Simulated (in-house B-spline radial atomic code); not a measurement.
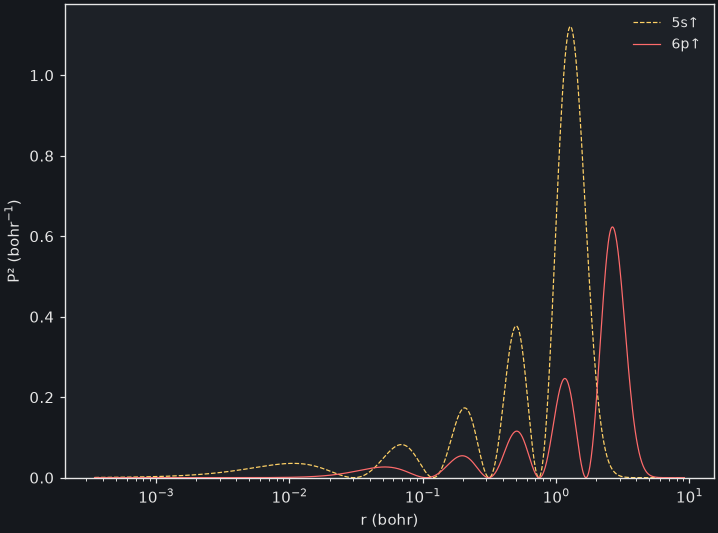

Ce⁹⁺ (Z = 58, 49 electrons); electrons: [Kr] 4d10 5s2 6p1 (high spin). The calculation used an in-house B-spline radial code at this level: scalar-relativistic (spin-free one-electron X2C) r2SCAN, spin-polarised, spherical fractional occupations, Fermi nucleus, basis-set limit. Radial functions and radii carry no picture-change correction.

The plot shows the radial probability densities P² of 5s up and 6p up.

Q: Read the plot.

Answer: 5s up: outer maximum at 1.28 bohr, ⟨r⟩ = 1.34 bohr, 4 nodes, eigenvalue −156.6 eV; 6p up: outer maximum at 2.65 bohr, ⟨r⟩ = 2.62 bohr, 4 nodes, eigenvalue −74.0 eV.

Cost: the calculation behind this took 0.57 s of wall time on one thread (processor not recorded).
